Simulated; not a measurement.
Single-point calculation, with input and output: YbN

YbN (Fm-3m, 2 atoms in the cell), computed with DFT PBE+U, scalar-relativistic, plane waves, PAW, Ueff = 6 eV on Yb f, spin-polarised.

It belongs to a series of runs on one base structure; here: states of the whole zone by energy, transport at constant relaxation time. Figures and captions count atoms from 1; the log counts them from 0 in places.

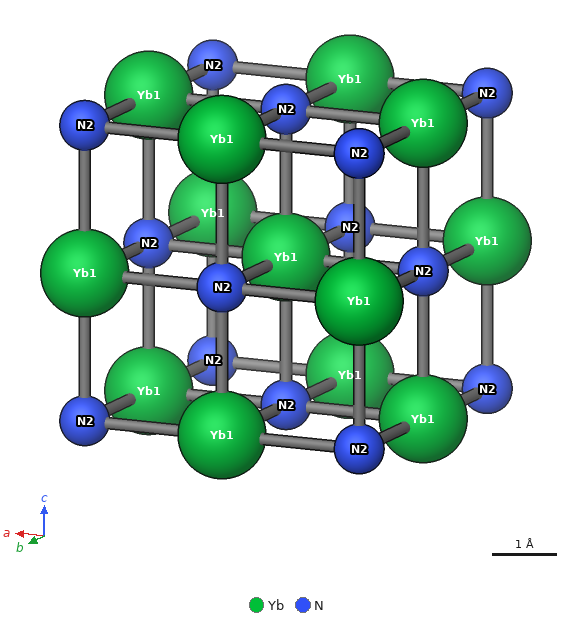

*The structure as given in the input (ball-and-stick view of the cell 4 times as large as that of the calculation, set on its symmetry axes, seen at an oblique angle; atoms are numbered from 1 in the order of the input). An atom can appear more than once, as a periodic image.*

Near neighbours in the periodic cell (some may lie outside the picture): Yb has 6 N at 2.39 Å; N has 6 Yb at 2.39 Å.

Input
```yaml
crystal:
  lattice:
    - [0.0, 2.3925987267, 2.3925987267]
    - [2.3925987267, 0.0, 2.3925987267]
    - [2.3925987267, 2.3925987267, 0.0]
  atoms:
    - { symbol: Yb, position: [0.5, 0.5, 0.5], spin: 1.07 }
    - { symbol: "N", position: [0.0, 0.0, 0.0] }
basis:
  ecutwfc: 420
  ecutrho_ratio: 4
kpoints:
  mp_grid: { grid: [10, 10, 10] }
hamiltonian:
  xc: pbe
  hubbard: { sites: [{ species: Yb, l: f, u_eff: 6.0 }] }
scf:
  occupations: { method: gaussian, width: 0.05 }
  lower_state_search: "off"
output:
  forces: true
  stress: true
  eigenvalues: true
  populations: true
  hubbard: { sites: [{ species: Yb, l: f }] }
  states_by_energy: { minimum_broadening: 0.05 }
magnetization:
  spin_polarized: true
checkpoint:
  read: start.run
  write: ck
  compress: false
  write_wavefunctions: false
  write_every: 100000
```

Hardware: 4 threads of Arm Neoverse V1, 24 GiB of memory available, shared host.

Command:
```bash
dft run input.yaml --threads 4 --pin off --max-ram 9216MiB --backend cpu --events-out ev --progress --plain --runs-dir out
```

Output
```
checkpoint.read: the saved state is not known to keep all of this run's symmetry; the run is made under 12 of its 48 symmetry operations, on 116 k-points of its mesh in the place of 47
Yb: projections on atomic orbitals take those of the free atom [Kr 4d10] 4f14 5s2 5p6 5d0 6s2, of charge +0.00 (hamiltonian.pseudopotentials.projection_atoms); the dataset's partial waves leave at most 1.5e-4 of an orbital's norm unspanned inside its sphere
N: projections on atomic orbitals take those of the free atom [He] 2s2 2p3, of charge +0.00 (hamiltonian.pseudopotentials.projection_atoms); the dataset's partial waves leave at most 9.3e-9 of an orbital's norm unspanned inside its sphere
Engine: dft, aarch64-unknown-linux-gnu
Pseudopotentials: kind: paw
Pseudopotential: Yb, paw, valence charge 24, recommended cutoff 420 eV (normal), Yb.paw
Pseudopotential: N, paw, valence charge 5, recommended cutoff 420 eV (normal), N.paw
Functional definition: PBE
  parameter kappa = 0.804
  parameter beta = 0.06672455060314922
  exchange = pbe_x(kappa = kappa, mu = beta*pi^2/3)
  correlation = pbe_c(beta = beta)
Crystal: 2 atoms, lattice volume = 27.393 Å³
Basis set: ecut = 420 eV, 531 PW (Γ), exchange–correlation on 48×48×48 points (8 copies of the dense FFT grid, shifted against one another)
Bands: 20, of which v1, the nominal top of the filled ones, is band 15 counted from 1 (14 counted from 0)
Symmetry: 12 space group operations
k-points: 116 of 1000
Non-local potential: Yb, projectors of the file, l = 0: 3, l = 1: 2, l = 2: 2, l = 3: 3
Non-local potential: N, projectors of the file, l = 0: 2, l = 1: 2, l = 2: 1
PAW form: soft (Blöchl's): semilocal exchange-correlation on the pseudo side does not see the compensation charge
PAW one-centre angular grid: Yb, 590 points (default); XC on 64 Gauss nodes
PAW one-centre angular grid: N, 110 points (default); XC on 64 Gauss nodes
Initial density: read from a saved state, or passed on in memory by an earlier SCF of this step, an earlier step, the calling program or the single point that the run made first
Stability of the state it starts from, as read at its close in the collinear treatment: not read negative (Ritz values of 1 − χ₀K, real part plus size of imaginary part, from 0.23 to 0.46, by its mixing steps under the symmetry group of the SCF that read it); nothing settles its magnetic order
Starting moments: Σ|m| = 1.07 μB on 1 of 2 sites; this step starts from the density that it was given
Initial wavefunctions: pseudopotential atomic-orbital guess
Functional: x = pbe(κ = 0.804, μ = 0.2195149727645171), c = pbe(β = 0.06672455060314922)
iter 1 solved again at ethr=3.48e-8 eV; its pass at ethr=3.10e-3 eV (dr2=1.01e-5 eV) is discarded
SCF iter   1: F=—  HF=-14180.600567 eV  |F-HF|=—  |Δ(HF+E_count)|=         —  Δρ=4.01e-7 (↑4.01e-7 ↓3.99e-7)  dr2=8.52e-11  dr2_m=2.10e-12  M=1.002 μB ∫|m|=1.019 μB  β_m=0.30  ethr=3.48e-8  ⟨swp⟩=5.1  Hψ=42840  notcnv=0
eigensolver tolerance schedule: the retry pair's looser diagonalisation over-reported the residual by 118429.55 of it (diagonalisation noise at an unbounded share of the residual, at the tolerance the schedule requests for it); recorded, not acted on — ethr = c·dr2/N_el stays at c = 1.0e-1
preconditioner: auto → Kerker (q_TF=auto, 2.754 Å⁻¹)  [metal: Δε(μ)=0.039 eV  Ē_g=15.819 eV  σ=0.050 eV  W_gap=0.38  n_scr=14 (ndim 8)  ℏωp=36.9 eV  f_vac=0.000  D(μ)=0.08/eV (n_scr^D=0)]
spin=Collinear: Kerker preconditioning applied to the charge; magnetization (m = ρ↑ − ρ↓) channel mixes plain (no charge-response kernel on spin).
SCF iter   2: F=-14180.600568 eV  HF=-14180.600568 eV  |F-HF|=3.09e-11  |Δ(HF+E_count)|=   5.59e-7  Δρ=1.61e-7 (↑1.41e-7 ↓1.61e-7)  dr2=1.43e-11  dr2_m=2.18e-13  M=1.002 μB ∫|m|=1.019 μB  ethr=1.00e-12  ⟨swp⟩=7.6  Hψ=22916  notcnv=0
SCF 1 converged in 2 iterations: F = -14180.600568 eV  dr2 = 1.43e-11
  greatest PAW one-centre occupation: 0.998 electrons in one spin orbital (limit 2), on the Yb atom at site 0 (counted from 0), in its partial waves of l = 0
NSCF: frozen V_eff on 8 k-points
SCF converged after 2 iterations
Magnetization: 1.0025 μB (15.0012 up, 13.9988 down)
Absolute magnetization: 1.0174 μB (∫|ρ↑−ρ↓|, with the PAW one-centre terms)
Spin contamination: 0.0007 ħ² per cell (⟨S²⟩ above its minimum at these occupations)
Per-site moments (μB) at R_I (Å): [(0.9771942407537677, 0.9869469747637502), (0.008200966792815805, 0.9869469747637502)]
Free energy (F): -14180.600568 eV
Harris-Foulkes:  -14180.600568 eV  (|F-HF|=3.09e-11)
Internal energy: -14180.600462 eV  (E = F + TS)
E sigma→0 (E₀):  -14180.600515 eV
Entropy (-TS):   -0.000106 eV (-0.053 meV/atom)
Fermi energy:    16.344344 eV
--- Per-component energies (eV) ---
  E_band       = 103.812099
  E_kinetic    = 506.539544
  E_local      = -5249.852384  (includes V_loc(G=0)·N_el)
  E_nonlocal   = 539.632694
  E_hartree    = 2247.115523
  E_xc         = -234.738962
  E_vxc        = -294.629640  (∫ρ·V_xc dr)
  E_hubbard    = 0.197941  (on-site DFT+U / exact-exchange correction)
  E_vhub       = -38.623387  (the Hubbard potential's part of the band-sum identity)
  E_paw        = -7450.050306  (= ΣΔE_a)
  E_vpaw       = 146.514451  (= ΣTr[D̂ρ^β])
  E_aug_tail   = 0.000098  (compensation charges beyond the density's cutoff)
  E_ewald      = -4539.444610
  E_smearing   = -0.000106  (= −TS)
  E_closure    = -0.000000  (closes the sum)
  Σ components = -14180.600568   (vs F -14180.600568, Δ=0.00e0)
--- Forces (eV/Å), atoms counted from 1 ---
  atom   1  Yb     0.00000000     0.00000000     0.00000000
  atom   2  N     -0.00000000     0.00000000    -0.00000000
  max |Σ_I F_I| component: 1.48e-28 eV/Å
--- Stress (GPa, compression-positive) ---
        0.817945       0.533518       0.533518
        0.533518       0.817945      -0.533518
        0.533518      -0.533518       0.817945
  P = ⅓ Tr σ = 0.8179 GPa (8.179 kbar)
--- Band table (eV; the first three rows and the last of 232) ---
  k-point 0 ↑: bands = ["-36.4572", "-7.9562", "-7.9562", "-7.9105", "2.5152", "8.7302", "9.9178", "9.9178", "10.0554", "10.0800", "10.2046", "10.2046", "16.2463", "16.3403", "16.3403", "19.5090", "19.6061", "19.6061", "19.8111", "21.7455"]
  k-point 1 ↑: bands = ["-36.4522", "-8.0471", "-7.9635", "-7.9212", "2.6948", "8.7410", "9.9152", "9.9313", "10.0636", "10.0701", "10.1942", "10.2052", "15.5625", "15.8698", "15.9484", "19.6498", "19.8100", "19.8838", "20.5377", "22.2963"]
  k-point 2 ↑: bands = ["-36.4393", "-8.2826", "-7.9826", "-7.9414", "3.1651", "8.7724", "9.9179", "9.9675", "10.0471", "10.0855", "10.1692", "10.2082", "14.1633", "15.0785", "15.1515", "19.8812", "20.5482", "20.6227", "21.9189", "23.6137"]
  k-point 115 ↓: bands = ["-35.9788", "-8.5431", "-7.7249", "-7.7249", "4.6004", "10.4951", "10.4951", "10.5088", "10.8796", "10.8872", "10.8872", "11.3317", "13.7020", "13.7020", "16.8750", "22.3682", "23.2273", "23.3044", "23.3044", "27.6092"]
Occupation matrices written to [file]
--- Löwdin populations: 2 sites ---
  site symbol       q [e]    m [muB]
     0     Yb     23.4018     0.9749
     1      N      5.5423     0.0214
  spilling = 0.001926 (of n_electrons = 29.000000)
--- Occupation matrices: 1 shell (run DFT+U table (all-electron-ortho-atomic); ε = 3.79e-5) ---
  Yb0 f_4F: site group Oh (m-3m)
  Yb0 f_4F up     Tr n = 6.9825  λ = 0.997 0.997 0.997 0.998 0.998 0.998 0.998  [z3 0.33 (T1u 1.00) T1u(1.00) | 2× z3 0.33 (T1u 1.00) T1u(1.00) | 4× z(x2-y2) 0.25 (T2u 0.75) T2u(0.75)]
  Yb0 f_4F dn     Tr n = 6.0239  λ = 0.037 0.997 0.997 0.998 0.998 0.998 0.998  [z3 0.33 (T1u 0.99) T1u(0.99) | 2× z3 0.33 (T1u 1.00) T1u(1.00) | z(x2-y2) 0.33 (T2u 1.00) T2u(1.00) | 2× z(x2-y2) 0.33 (T2u 1.00) T2u(1.00) | xyz 0.99 (A2u 0.99) A2u(0.99)]
  Tr n, λ and their labels are of the run-group-symmetrised matrices; stabiliser: 12 of 96 elements of G0×{1,Θ} (closed), max defect 5.2e-15 at τ = 8.0e-6
```

File populations.tsv
```
# site	symbol	l	j	q_up	q_dn
# orbitals = lowdin
# n_electrons = 29.000000
# spilling = 0.001926
# projection_atom_Yb: [Kr 4d10] 4f14 5s2 5p6 5d0 6s2
# projection_atom_N: [He] 2s2 2p3
0	Yb	0_5S	-	0.956025	0.956298
0	Yb	0_6S	-	0.163060	0.161548
0	Yb	1_5P	-	2.979397	2.979007
0	Yb	2_5D	-	1.102941	1.080266
0	Yb	3_4F	-	6.986966	6.036335
1	N	0_2S	-	0.697947	0.696468
1	N	1_2P	-	2.083922	2.063957
```

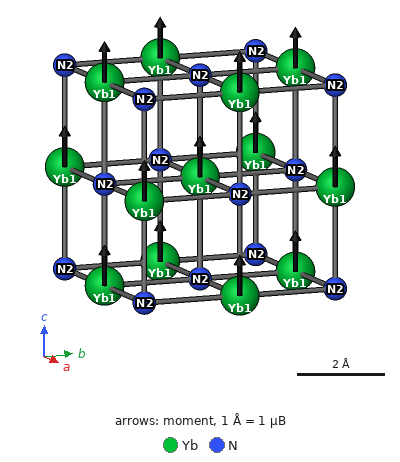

*Magnetic moments of the sites as black arrows (ball-and-stick view of the cell 4 times as large as that of the calculation, set on its symmetry axes, seen slightly off an axis; atoms are numbered from 1 in the order of the input); small moments hardly show. The run is collinear, so the axis drawn is arbitrary.*

Site moments: Yb1 (0.98 μB). They are counted near the atoms and needn't add up to the moment of the cell.

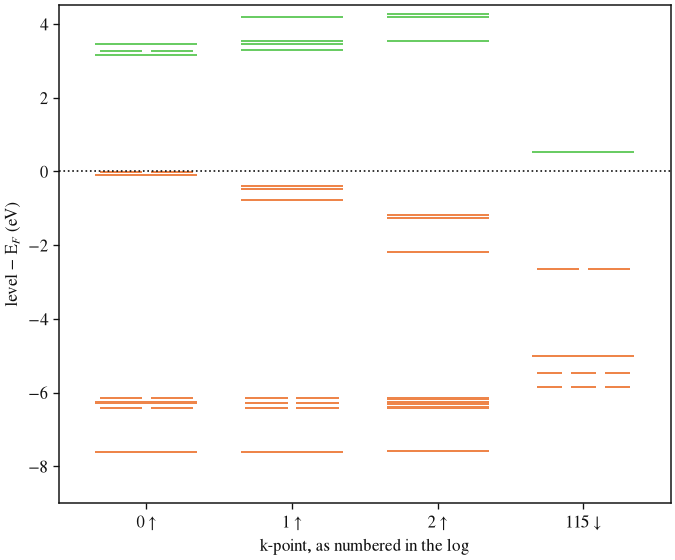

*Kohn–Sham levels near the Fermi level (dotted) at the few k-points that the log prints; levels within 0.02 eV of each other stand side by side.*

The system is metallic on the full mesh.

Key numbers

- outcome: converged
- space group (tolerance 0.01 Å): Fm-3m (225)
- electrons treated: 29
- free energy: −14180.6006 eV
- Fermi energy: 16.344 eV
- gap on the k-point mesh: none (metallic)
- net moment of the cell: 1.00 μB
- integrated absolute moment: 1.02 μB
- pressure: 0.82 GPa
- largest force (length of the vector): under 0.001 eV/Å
- wall time: 3.6 min (CPU time 13 min)
- peak memory: 1.1 GiB

DFT+U on an f shell has many self-consistent states, and spin–orbit coupling is left out here.
